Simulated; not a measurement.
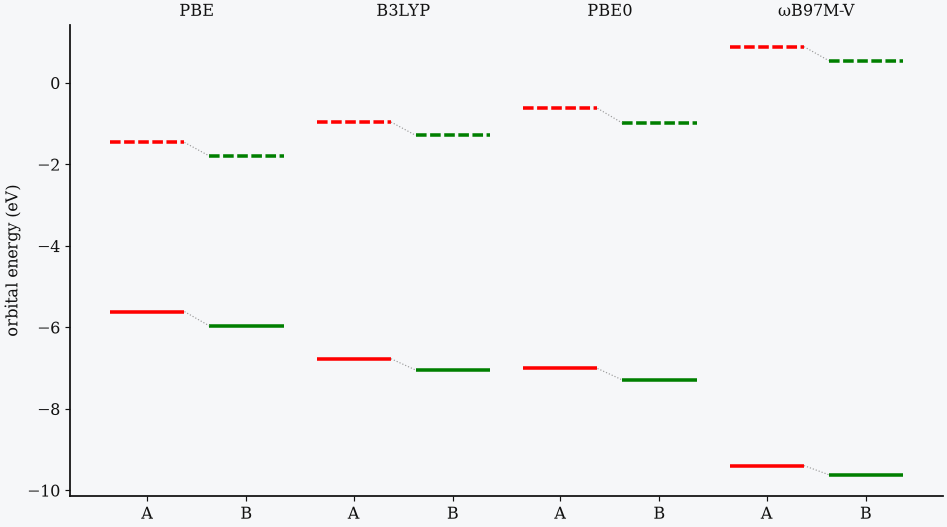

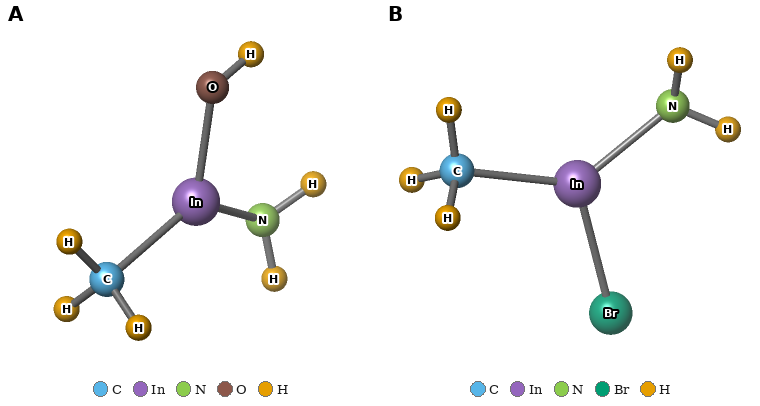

One change: A, CH₆InNO (SMILES [CH3][In]([NH2])[OH]), becomes B, CH₅BrInN (SMILES [CH3][In]([NH2])[Br]). OH on In is replaced by Br. HOMO (solid) and LUMO (dashed) computed in def2-TZVPP at PBE0-D4/def2-TZVP geometries, both minima by their frequencies, gas phase. Empty levels above zero depend strongly on the basis.

What does the change do to HOMO and LUMO?

PBE: the HOMO falls by 0.35 eV, the LUMO falls by 0.33 eV, and the separation goes from 4.15 to 4.17 eV. B3LYP: the HOMO falls by 0.28 eV, the LUMO falls by 0.33 eV, and the separation goes from 5.81 to 5.76 eV. PBE0: the HOMO falls by 0.28 eV, the LUMO falls by 0.36 eV, and the separation goes from 6.38 to 6.30 eV. ωB97M-V: the HOMO falls by 0.22 eV, the LUMO falls by 0.34 eV, and the separation goes from 10.28 to 10.16 eV.

Do the functionals agree on the effect?

They agree on the direction for both levels; the HOMO shift lies between −0.35 and −0.22 eV and the LUMO shift between −0.36 and −0.33 eV, while the separations themselves differ by up to 6.1 eV between functionals.

Caveats: core potentials past krypton; spin-orbit coupling is left out, and with In it can shift these values.
